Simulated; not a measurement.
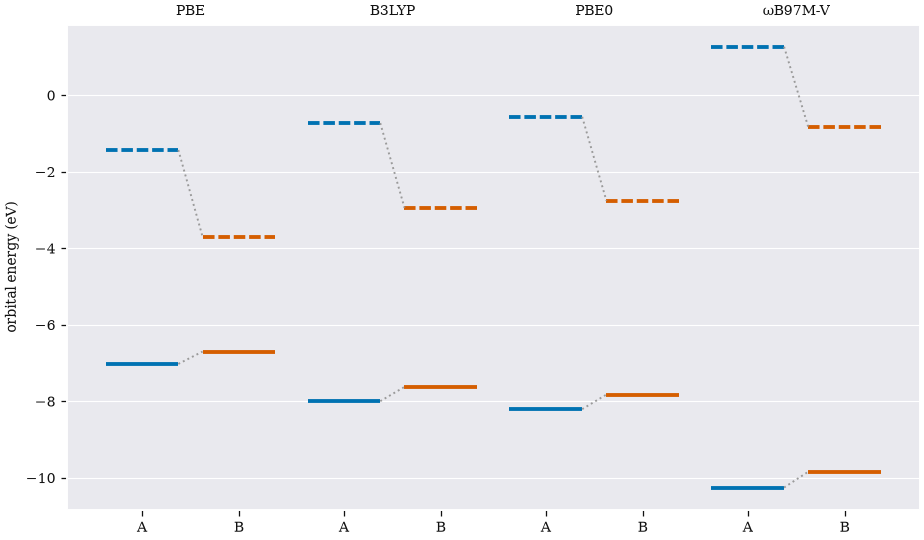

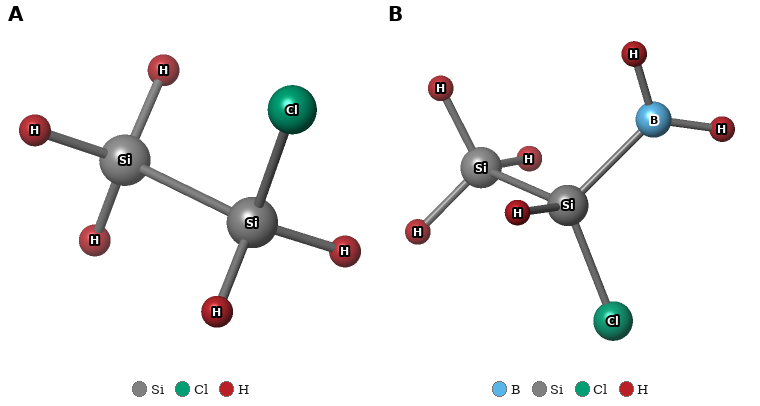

One change: A, Si₂H₅Cl (SMILES [SiH3][SiH2]Cl), becomes B, BSi₂H₆Cl (SMILES B[Si@@H]([SiH3])Cl). H on Si is replaced by BH₂. HOMO (solid) and LUMO (dashed) computed in def2-TZVPP at PBE0-D4/def2-TZVP geometries, both minima by their frequencies, gas phase. Empty levels above zero depend strongly on the basis.

Question: What does the change do to HOMO and LUMO?

Answer: PBE: the HOMO rises by 0.32 eV, the LUMO falls by 2.27 eV, and the separation goes from 5.59 to 3.00 eV. B3LYP: the HOMO rises by 0.37 eV, the LUMO falls by 2.21 eV, and the separation goes from 7.27 to 4.68 eV. PBE0: the HOMO rises by 0.38 eV, the LUMO falls by 2.19 eV, and the separation goes from 7.64 to 5.07 eV. ωB97M-V: the HOMO rises by 0.41 eV, the LUMO falls by 2.10 eV, and the separation goes from 11.52 to 9.00 eV.

Question: Do the functionals agree on the effect?

Answer: They agree on the direction for both levels; the HOMO shift lies between 0.32 and 0.41 eV and the LUMO shift between −2.27 and −2.10 eV, while the separations themselves differ by up to 6.0 eV between functionals.
